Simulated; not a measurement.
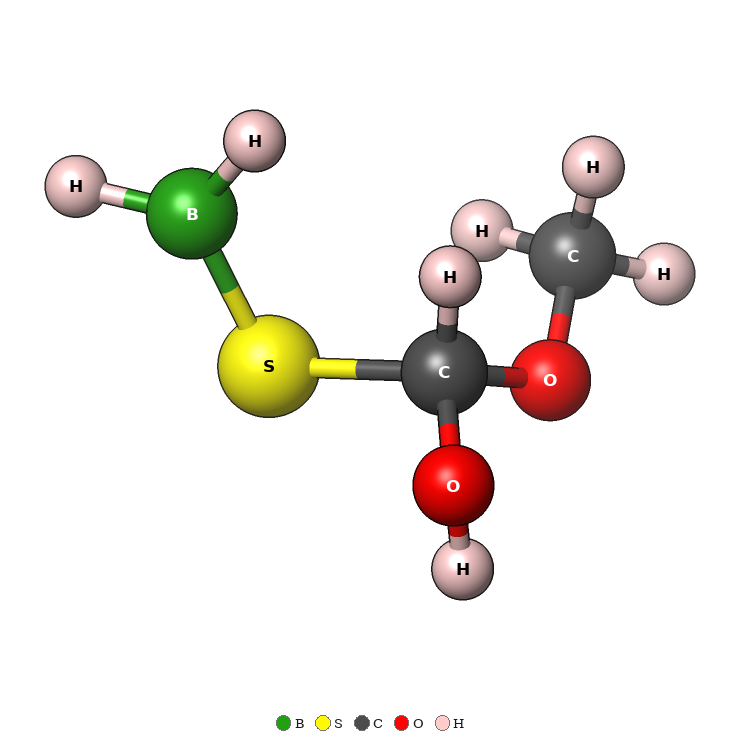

Computed geometry: PBE0-D4/def2-TZVP optimisation. No frequency run is at hand to confirm it as a minimum. Level of theory: RKS r2SCAN-D4/def2-TZVPP.

Give the LUMO energy (Kohn–Sham orbital) at this level.

−1.80 eV.

What is the dipole moment?

1.76 D.

What is the HOMO energy (Kohn–Sham orbital)?

−6.77 eV.

Estimate the dispersion correction.

−7.1 kJ/mol.

The r2SCAN-D4/def2-TZVPP single point behind this (13 atoms in its input) took 4.5 s of wall time on one NVIDIA H100 GPU, with 2 threads of AMD EPYC 7R13. The host and GPU were shared, and the program was a development build.
